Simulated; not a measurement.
# C2H3O2 radical: geometry and frequencies at several levels

The task, for C2H3O2 radical: geometry and frequencies at several levels. Spin multiplicity 2.

Computed with an electronic-structure code (the levels named in each step, unless a step's input says otherwise).

## 1. Starting point

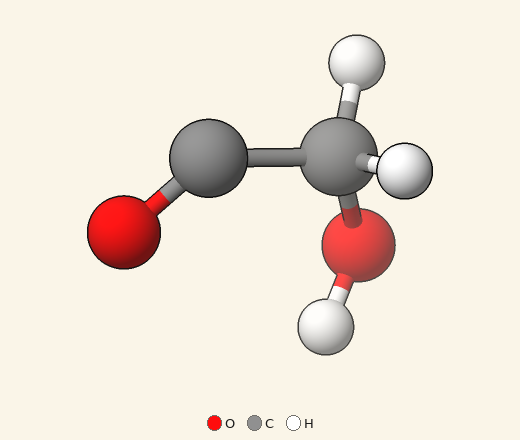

Start, viewed from a chosen angle; oxygen red, carbon grey, hydrogen white.

Coordinates:

```xyz
7

O     1.5243    0.3215    0.1074
C     0.7300   -0.5459    0.2836
C    -0.7542   -0.5616    0.1615
O    -1.3100    0.5573   -0.4818
H    -1.0577   -1.4377   -0.4166
H    -1.1411   -0.6777    1.1870
H    -0.9143    1.3638   -0.1305
```

## 2. A rough first relaxation, PBE-D4/def2-SVP

This run stands in another session on the same molecule. It ended at:

```xyz
7

O     1.4613    0.3810    0.1106
C     0.7448   -0.5601    0.2822
C    -0.7752   -0.5535    0.1523
O    -1.3108    0.5729   -0.4825
H    -1.0787   -1.4615   -0.4103
H    -1.1360   -0.7125    1.2041
H    -0.8284    1.3532   -0.1459
```

## 3. Relaxation, HF/STO-3G

The input, input.yaml:

```yaml
crystal:
  periodic: [false, false, false]
  atoms:
    - { symbol: O, position_ang: [1.46133127, 0.38100145, 0.11064374] }
    - { symbol: C, position_ang: [0.74476171, -0.56008073, 0.28223044] }
    - { symbol: C, position_ang: [-0.77522992, -0.55345523, 0.15231685] }
    - { symbol: O, position_ang: [-1.31080183, 0.57291607, -0.48252562] }
    - { symbol: H, position_ang: [-1.07873821, -1.46151023, -0.41034135] }
    - { symbol: H, position_ang: [-1.13598362, -0.71246476, 1.20406525] }
    - { symbol: H, position_ang: [-0.8283694, 1.35315343, -0.14588931] }
magnetization:
  spin_polarized: true
  initial_magnetization: 1
basis:
  gaussian: { orbitals: STO-3G }
hamiltonian:
  xc: hf
relax:
  f_tol: 0.002
  max_steps: 150
```

The run is started by

```bash
$ dft run input.yaml --threads 2 --pin off --max-ram 5120MiB --backend cpu --events-out ev --progress --plain --runs-dir out
```

Log:

```text
Warning: RAYON_NUM_THREADS=2 ignored (pool sized by the plan → 2); use --threads N
The last accepted step is kept in <dir> (removed where the run ends without a failure and the disk answers)
Engine: dft, x86_64-unknown-linux-gnu
Functional definition: HF
  exchange = exact_x
  correlation = 0
354 factors; integrals over basis functions are off by at most 1.4e-5 eV
mean field evaluation 1: about -6095.7523 eV, gradient 2.3e1 eV
mean field evaluation 2: about -6095.8904 eV, gradient 2.3e1 eV
mean field evaluation 4: about -6099.3097 eV, gradient 2.4e0 eV
mean field evaluation 8: about -6099.3979 eV, gradient 2.6e-1 eV
mean field evaluation 16: about -6099.4482 eV, gradient 1.2e-3 eV
mean field evaluation 32: about -6099.4400 eV, gradient 4.5e-1 eV
mean field evaluation 64: about -6099.2472 eV, gradient 2.5e-1 eV
mean field -6099.44823134 eV, -224.1505881473 hartree, gradient 2.0e-5 eV, S^2 0.911623; 1 other end points of the search recorded, 0 dependent functions left out
the calculation of the forces begins
reference -6099.44823134 eV, -224.1505881473 hartree; 16, 15 occupied and 7, 8 virtual orbitals, 354 factors
relax step   1: F+E_penalty+E_count = -6099.44823134 eV  Δ(F+E_penalty+E_count) = +0.000e0 eV  max|allowed force component| = 2.298e0 eV/Å  Δτ_max = 0.0000 Å  (117 SCF iters, accepted)
these checks for a lower state are left out or cut short: starts, cluster_reference, orbital_swaps, neighbouring_geometries, increment
354 factors; integrals over basis functions are off by at most 1.3e-5 eV
mean field -6099.57499151 eV, -224.1552464977 hartree, gradient 2.5e-5 eV, S^2 1.013034; 0 other end points of the search recorded, 0 dependent functions left out
the calculation of the forces begins
reference -6099.57499151 eV, -224.1552464977 hartree; 16, 15 occupied and 7, 8 virtual orbitals, 354 factors
relax step   2: F+E_penalty+E_count = -6099.57499151 eV  Δ(F+E_penalty+E_count) = -1.268e-1 eV  max|allowed force component| = 9.427e-1 eV/Å  Δτ_max = 0.0578 Å  (45 SCF iters, accepted)
these checks for a lower state are left out or cut short: starts, cluster_reference, orbital_swaps, neighbouring_geometries, increment
354 factors; integrals over basis functions are off by at most 1.3e-5 eV
mean field -6099.59796729 eV, -224.1560908421 hartree, gradient 2.8e-5 eV, S^2 1.103234; 0 other end points of the search recorded, 0 dependent functions left out
the calculation of the forces begins
reference -6099.59796729 eV, -224.1560908421 hartree; 16, 15 occupied and 7, 8 virtual orbitals, 354 factors
relax step   3: F+E_penalty+E_count = -6099.59796729 eV  Δ(F+E_penalty+E_count) = -2.298e-2 eV  max|allowed force component| = 2.145e-1 eV/Å  Δτ_max = 0.0381 Å  (46 SCF iters, accepted)
these checks for a lower state are left out or cut short: starts, cluster_reference, orbital_swaps, neighbouring_geometries, increment
354 factors; integrals over basis functions are off by at most 1.3e-5 eV
mean field -6099.60072189 eV, -224.1561920717 hartree, gradient 2.1e-5 eV, S^2 1.121845; 0 other end points of the search recorded, 0 dependent functions left out
the calculation of the forces begins
reference -6099.60072189 eV, -224.1561920717 hartree; 16, 15 occupied and 7, 8 virtual orbitals, 354 factors
relax step   4: F+E_penalty+E_count = -6099.60072189 eV  Δ(F+E_penalty+E_count) = -2.755e-3 eV  max|allowed force component| = 8.788e-2 eV/Å  Δτ_max = 0.0183 Å  (44 SCF iters, accepted)
these checks for a lower state are left out or cut short: starts, cluster_reference, orbital_swaps, neighbouring_geometries, increment
354 factors; integrals over basis functions are off by at most 1.3e-5 eV
mean field evaluation 96: about -6099.4032 eV, gradient 1.9e0 eV
mean field -6099.60188993 eV, -224.1562349962 hartree, gradient 1.4e-5 eV, S^2 1.123050; 0 other end points of the search recorded, 0 dependent functions left out
the calculation of the forces begins
reference -6099.60188993 eV, -224.1562349962 hartree; 16, 15 occupied and 7, 8 virtual orbitals, 354 factors
relax step   5: F+E_penalty+E_count = -6099.60188993 eV  Δ(F+E_penalty+E_count) = -1.168e-3 eV  max|allowed force component| = 1.127e-1 eV/Å  Δτ_max = 0.0280 Å  (50 SCF iters, accepted)
these checks for a lower state are left out or cut short: starts, cluster_reference, orbital_swaps, neighbouring_geometries, increment
354 factors; integrals over basis functions are off by at most 1.3e-5 eV
mean field -6099.60242671 eV, -224.1562547224 hartree, gradient 1.3e-5 eV, S^2 1.123021; 0 other end points of the search recorded, 0 dependent functions left out
the calculation of the forces begins
reference -6099.60242671 eV, -224.1562547224 hartree; 16, 15 occupied and 7, 8 virtual orbitals, 354 factors
relax step   6: F+E_penalty+E_count = -6099.60242671 eV  Δ(F+E_penalty+E_count) = -5.368e-4 eV  max|allowed force component| = 5.842e-2 eV/Å  Δτ_max = 0.0156 Å  (45 SCF iters, accepted)
these checks for a lower state are left out or cut short: starts, cluster_reference, orbital_swaps, neighbouring_geometries, increment
354 factors; integrals over basis functions are off by at most 1.3e-5 eV
mean field -6099.60271312 eV, -224.1562652480 hartree, gradient 2.5e-5 eV, S^2 1.125141; 0 other end points of the search recorded, 0 dependent functions left out
the calculation of the forces begins
reference -6099.60271312 eV, -224.1562652480 hartree; 16, 15 occupied and 7, 8 virtual orbitals, 354 factors
relax step   7: F+E_penalty+E_count = -6099.60271312 eV  Δ(F+E_penalty+E_count) = -2.864e-4 eV  max|allowed force component| = 3.627e-2 eV/Å  Δτ_max = 0.0139 Å  (42 SCF iters, accepted)
these checks for a lower state are left out or cut short: starts, cluster_reference, orbital_swaps, neighbouring_geometries, increment
354 factors; integrals over basis functions are off by at most 1.3e-5 eV
mean field -6099.60274191 eV, -224.1562663059 hartree, gradient 1.4e-5 eV, S^2 1.124762; 0 other end points of the search recorded, 0 dependent functions left out
the calculation of the forces begins
reference -6099.60274191 eV, -224.1562663059 hartree; 16, 15 occupied and 7, 8 virtual orbitals, 354 factors
relax step   8: F+E_penalty+E_count = -6099.60274191 eV  Δ(F+E_penalty+E_count) = -2.879e-5 eV  max|allowed force component| = 4.571e-3 eV/Å  Δτ_max = 0.0015 Å  (45 SCF iters, accepted)
these checks for a lower state are left out or cut short: starts, cluster_reference, orbital_swaps, neighbouring_geometries, increment
354 factors; integrals over basis functions are off by at most 1.3e-5 eV
mean field evaluation 128: about -6099.6027 eV, gradient 2.9e-4 eV
mean field -6099.60274349 eV, -224.1562663641 hartree, gradient 2.7e-5 eV, S^2 1.124473; 0 other end points of the search recorded, 0 dependent functions left out
the calculation of the forces begins
reference -6099.60274349 eV, -224.1562663641 hartree; 16, 15 occupied and 7, 8 virtual orbitals, 354 factors
relax step   9: F+E_penalty+E_count = -6099.60274349 eV  Δ(F+E_penalty+E_count) = -1.585e-6 eV  max|allowed force component| = 1.394e-3 eV/Å  Δτ_max = 0.0006 Å  (44 SCF iters, accepted)
354 factors; integrals over basis functions are off by at most 1.3e-5 eV
mean field evaluation 160: about -6099.6004 eV, gradient 2.1e-1 eV
mean field -6099.60274349 eV, -224.1562663641 hartree, gradient 2.7e-5 eV, S^2 1.124473; 1 other end points of the search recorded, 0 dependent functions left out
the calculation of the forces begins
reference -6099.60274349 eV, -224.1562663641 hartree; 16, 15 occupied and 7, 8 virtual orbitals, 354 factors
Total energy: -6099.60274349 eV, -224.1562663641 hartree
Atom 0 at     1.536157     0.395969     0.146866 Å, force     0.000190    -0.000488     0.000092 eV/Å
Atom 1 at     0.777230    -0.586389     0.215124 Å, force    -0.000863     0.000668     0.000214 eV/Å
Atom 2 at    -0.770825    -0.576933     0.155650 Å, force     0.001395     0.000059    -0.000596 eV/Å
Atom 3 at    -1.297373     0.560202    -0.542531 Å, force    -0.000948    -0.000824    -0.000409 eV/Å
Atom 4 at    -1.109021    -1.469899    -0.378087 Å, force    -0.000308    -0.000456     0.000333 eV/Å
Atom 5 at    -1.155498    -0.641016     1.183102 Å, force     0.000022     0.000015    -0.000311 eV/Å
Atom 6 at    -0.903700     1.337626    -0.069624 Å, force     0.000512     0.001025     0.000677 eV/Å
Dipole moment:    -0.078130    -0.107504     0.244400 e Å
```

Wall time 34 s (2 threads of Intel Xeon at 2.50GHz (Skylake/Cascade Lake), shared host); peak memory 0.095 GiB.

Relaxation path:

| step | energy from step 1 (eV) | largest force component (eV/Å) |
| --- | --- | --- |
| 1 | 0.0000 | 2.2975 |
| 2 | -0.1268 | 0.9427 |
| 3 | -0.1497 | 0.2145 |
| 4 | -0.1525 | 0.0879 |
| 5 | -0.1537 | 0.1127 |
| 6 | -0.1542 | 0.0584 |
| 7 | -0.1545 | 0.0363 |
| 8 | -0.1545 | 0.0046 |
| 9 | -0.1545 | 0.0014 |

Step 1 is the start.

Before: Bond lengths: O1–C2 1.195 Å, C2–C3 1.526 Å, C3–O4 1.399 Å, C3–H5 1.111 Å, C3–H6 1.123 Å, O4–H7 0.977 Å. Angles: O1–C2–C3 125.6°, C2–C3–O4 115.1°, C2–C3–H5 108.2°, C2–C3–H6 103.9°, O4–C3–H5 108.9°, O4–C3–H6 114.6°, H5–C3–H6 105.7°, C3–O4–H7 107.3°.

After: Bond lengths: O1–C2 1.243 Å, C2–C3 1.549 Å, C3–O4 1.434 Å, C3–H5 1.094 Å, C3–H6 1.099 Å, O4–H7 0.991 Å. Angles: O1–C2–C3 127.1°, C2–C3–O4 113.0°, C2–C3–H5 108.8°, C2–C3–H6 108.3°, O4–C3–H5 107.2°, O4–C3–H6 111.9°, H5–C3–H6 107.5°, C3–O4–H7 104.1°.

## 4. Frequencies, HF/STO-3G

The input, input.yaml:

```yaml
crystal:
  periodic: [false, false, false]
  atoms:
    - { symbol: O, position_ang: [1.53615699, 0.3959692, 0.14686568] }
    - { symbol: C, position_ang: [0.77722969, -0.5863886, 0.21512442] }
    - { symbol: C, position_ang: [-0.77082518, -0.57693311, 0.15564953] }
    - { symbol: O, position_ang: [-1.2973732, 0.56020168, -0.54253124] }
    - { symbol: H, position_ang: [-1.10902054, -1.46989893, -0.37808667] }
    - { symbol: H, position_ang: [-1.15549756, -0.64101648, 1.18310182] }
    - { symbol: H, position_ang: [-0.90370019, 1.33762626, -0.06962355] }
magnetization:
  spin_polarized: true
  initial_magnetization: 1
basis:
  gaussian: { orbitals: STO-3G }
hamiltonian:
  xc: hf
phonons: {}
```

The run is started by

```bash
$ dft run input.yaml --threads 2 --pin off --max-ram 5120MiB --backend cpu --events-out ev --progress --plain --runs-dir out
```

Log, cut to the lines that bear on the results:

```text
Warning: RAYON_NUM_THREADS=2 ignored (pool sized by the plan → 2); use --threads N
[...]
[... 1 set-up line as earlier in the session ...]
[...]
354 factors; integrals over basis functions are off by at most 1.0e-5 eV
[...]
mean field -6099.60274931 eV, -224.1562665780 hartree, gradient 1.7e-5 eV, S^2 1.124473; 0 other end points of the search recorded, 0 dependent functions left out
[...]
reference -6099.60274931 eV, -224.1562665780 hartree; 16, 15 occupied and 7, 8 virtual orbitals, 354 factors
[...]
Atom 4 at    -1.109021    -1.469899    -0.378087 Å, force    -0.000305    -0.000454     0.000331 eV/Å
Atom 5 at    -1.155498    -0.641016     1.183102 Å, force     0.000020     0.000013    -0.000315 eV/Å
Atom 6 at    -0.903700     1.337626    -0.069624 Å, force     0.000505     0.001027     0.000680 eV/Å
Dipole moment:    -0.078130    -0.107503     0.244401 e Å
Vibrations: 111.77 231.19 358.64 709.82 970.72 1060.35 1277.43 1372.19 1391.72 1610.51 1724.58 1791.87 3549.86 3677.23 4228.27 cm⁻¹, zero-point energy 1.491911 eV
```

Wall time 91 s (2 threads of Intel Xeon at 2.50GHz (Skylake/Cascade Lake), shared host); peak memory 0.083 GiB.

Harmonic frequencies (cm⁻¹; negative: imaginary): 112, 231, 359, 710, 971, 1060, 1277, 1372, 1392, 1611, 1725, 1792, 3550, 3677, 4228.

## 5. Relaxation, HF/6-31G*

The input, input.yaml:

```yaml
crystal:
  periodic: [false, false, false]
  atoms:
    - { symbol: O, position_ang: [1.46133127, 0.38100145, 0.11064374] }
    - { symbol: C, position_ang: [0.74476171, -0.56008073, 0.28223044] }
    - { symbol: C, position_ang: [-0.77522992, -0.55345523, 0.15231685] }
    - { symbol: O, position_ang: [-1.31080183, 0.57291607, -0.48252562] }
    - { symbol: H, position_ang: [-1.07873821, -1.46151023, -0.41034135] }
    - { symbol: H, position_ang: [-1.13598362, -0.71246476, 1.20406525] }
    - { symbol: H, position_ang: [-0.8283694, 1.35315343, -0.14588931] }
magnetization:
  spin_polarized: true
  initial_magnetization: 1
basis:
  gaussian: { orbitals: "6-31G*" }
hamiltonian:
  xc: hf
relax:
  f_tol: 0.002
  max_steps: 150
```

The run is started by

```bash
$ dft run input.yaml --threads 2 --pin off --max-ram 5120MiB --backend cpu --events-out ev --progress --plain --runs-dir out
```

Log, cut to the lines that bear on the results:

```text
Warning: RAYON_NUM_THREADS=2 ignored (pool sized by the plan → 2); use --threads N
[...]
[... 1 set-up line as earlier in the session ...]
[...]
705 factors; integrals over basis functions are off by at most 3.7e-4 eV
[...]
mean field -6180.71812166 eV, -227.1372015300 hartree, gradient 1.9e-5 eV, S^2 0.763194; 0 other end points of the search recorded, 0 dependent functions left out
[...]
reference -6180.71812166 eV, -227.1372015300 hartree; 16, 15 occupied and 50, 51 virtual orbitals, 705 factors
[...]
Atom 2 at    -0.772826    -0.567247     0.163517 Å, force    -0.000913     0.001265     0.001105 eV/Å
Atom 3 at    -1.290720     0.558971    -0.459608 Å, force    -0.000131    -0.000009    -0.000616 eV/Å
Atom 4 at    -1.073938    -1.435128    -0.405250 Å, force     0.000531    -0.000084     0.000136 eV/Å
Atom 5 at    -1.142051    -0.693131     1.179836 Å, force     0.000077    -0.000754    -0.000345 eV/Å
Atom 6 at    -0.839448     1.333654    -0.149969 Å, force     0.000222    -0.000314     0.000113 eV/Å
Dipole moment:    -0.219962    -0.204796     0.260911 e Å
```

It took 59 s on 2 threads of Intel Xeon at 2.50GHz (Skylake/Cascade Lake), shared host; peak memory 0.13 GiB.

Relaxation path:

| step | energy from step 1 (eV) | largest force component (eV/Å) |
| --- | --- | --- |
| 1 | 0.0000 | 2.9226 |
| 2 | -0.1280 | 0.2991 |
| 3 | -0.1330 | 0.0518 |
| 4 | -0.1332 | 0.0180 |
| 5 | -0.1332 | 0.0048 |
| 6 | -0.1333 | 0.0106 |
| 7 | -0.1333 | 0.0013 |

Step 1 is the start.

Before: Bond lengths: O1–C2 1.195 Å, C2–C3 1.526 Å, C3–O4 1.399 Å, C3–H5 1.111 Å, C3–H6 1.123 Å, O4–H7 0.977 Å. Angles: O1–C2–C3 125.6°, C2–C3–O4 115.1°, C2–C3–H5 108.2°, C2–C3–H6 103.9°, O4–C3–H5 108.9°, O4–C3–H6 114.6°, H5–C3–H6 105.7°, C3–O4–H7 107.3°.

After: Bond lengths: O1–C2 1.164 Å, C2–C3 1.523 Å, C3–O4 1.387 Å, C3–H5 1.080 Å, C3–H6 1.089 Å, O4–H7 0.949 Å. Angles: O1–C2–C3 127.2°, C2–C3–O4 113.1°, C2–C3–H5 108.9°, C2–C3–H6 106.1°, O4–C3–H5 108.2°, O4–C3–H6 112.7°, H5–C3–H6 107.7°, C3–O4–H7 109.8°.

(Part 1 of 3 ends here.)
